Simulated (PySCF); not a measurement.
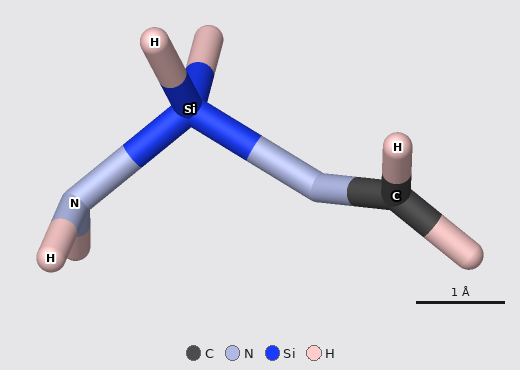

Fig. 1: The structure as given in the input (stick view, seen at a tilt). Bond lengths as drawn: C–H 1.09 to 1.10 Å, C–N 1.25 Å, H–N 1.01 Å, H–Si 1.46 to 1.47 Å and N–Si 1.73 Å.

# CH$_{6}$N$_{2}$Si: NMR shielding calculation

- system: CH$_{6}$N$_{2}$Si, SMILES C=N[SiH2]N
- method: GIAO BLYP/cc-pVDZ NMR shielding, non-relativistic, gas phase (PySCF 2.14.0)

The geometry comes from this level: GFN2-xTB. It belongs to a series of runs on one base structure; here: BLYP/cc-pVDZ; aux def2-universal-jkfit. Figures and captions count atoms from 1; the log counts them from 0 in places.

The input
```
{"job": {"kind": "nmr", "xc": "BLYP", "basis": "cc-pVDZ", "pop": true, "scf": {"aux": "def2-universal-jkfit"}}, "charge": 0, "multiplicity": 1}
C      1.948027    -0.489180    -0.241982
N      0.829216    -0.057370    -0.577359
Si    -0.487387     0.698469     0.259631
N     -1.939947    -0.194744    -0.001286
H      2.591104    -0.952032    -0.989041
H      2.362868    -0.438436     0.771190
H     -0.361583     0.793558     1.716253
H     -0.620490     1.980204    -0.421673
H     -2.010871    -1.115456     0.402703
H     -2.302055    -0.220358    -0.940963
```

The first line tells a small driver script what to run in PySCF; the rest is the geometry in Å.

Run on 1 CPU thread, shared host.

Command:
```bash
OMP_NUM_THREADS=1 python <driver script> task.json out
```

The program's output
```
final grid: 77352 points
cycle   1  E = -440.5340943137  dE =  3.706e-01  |g| = 6.940e-01  |ddm| = 6.059e+00
cycle   2  E = -440.1223519674  dE =  4.117e-01  |g| = 1.451e+00  |ddm| = 3.106e+00
cycle   3  E = -440.6305323749  dE = -5.082e-01  |g| = 2.326e-01  |ddm| = 2.177e+00
cycle   4  E = -440.6426915749  dE = -1.216e-02  |g| = 9.523e-02  |ddm| = 4.109e-01
cycle   5  E = -440.6445885752  dE = -1.897e-03  |g| = 3.551e-02  |ddm| = 1.643e-01
cycle   6  E = -440.6448843031  dE = -2.957e-04  |g| = 9.102e-03  |ddm| = 6.697e-02
cycle   7  E = -440.6449093900  dE = -2.509e-05  |g| = 1.306e-03  |ddm| = 2.126e-02
cycle   8  E = -440.6449099097  dE = -5.197e-07  |g| = 1.830e-04  |ddm| = 3.157e-03
cycle   9  E = -440.6449099199  dE = -1.019e-08  |g| = 4.923e-05  |ddm| = 6.592e-04
cycle  10  E = -440.6449099207  dE = -8.182e-10  |g| = 7.466e-06  |ddm| = 1.610e-04
converged SCF energy = -440.6449099207

GIAO shielding tensors (ppm)
atom      isotropic    diamagn.    paramagn.     s11        s22        s33       span
  0 C       40.826     256.657    -215.831    -35.879     21.941    136.415    172.294
  1 N     -128.194     319.533    -447.727   -484.212   -153.859    253.488    737.701
  2 Si     446.298     884.891    -438.593    414.679    451.499    472.716     58.037
  3 N      249.000     307.209     -58.209    234.566    250.016    262.418     27.852
  4 H       23.247      29.819      -6.573     22.080     23.626     24.034      1.954
  5 H       22.859      31.565      -8.706     21.545     21.994     25.038      3.493
  6 H       26.806      31.631      -4.825     23.518     25.085     31.814      8.296
  7 H       26.866      31.267      -4.401     24.116     24.795     31.686      7.570
  8 H       31.632      31.086       0.546     25.480     28.063     41.354     15.873
  9 H       31.183      30.476       0.707     24.820     27.519     41.209     16.389
```

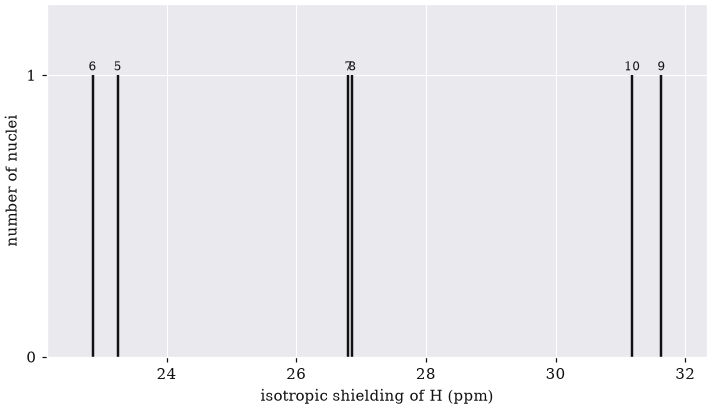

Fig. 2: Isotropic shieldings of the hydrogen nuclei in this fixed geometry, labelled by atom number; shielding grows to the right, so chemical shift grows to the left. The least shielded is H6 (22.9 ppm), the most shielded H9 (31.6 ppm).

Summary

| quantity | value |
| --- | --- |
| outcome | converged |
| total energy | −440.644910 hartree |
| HOMO | −5.06 eV |
| LUMO | −1.41 eV |
| dipole moment | 1.28 D |
| isotropic shielding, C | 40.8 ppm |
| isotropic shielding, N | −128.2 to 249.0 ppm |
| isotropic shielding, Si | 446.3 ppm |
| isotropic shielding, H | 22.9 to 31.6 ppm |
| wall time | 4.4 s |
| peak memory | 0.41 GiB |

Remarks

Settings chosen away from the usual ones: BLYP/cc-pVDZ; aux def2-universal-jkfit.

Hardware used: one thread of AMD EPYC 9R45. The machine was shared with other jobs.
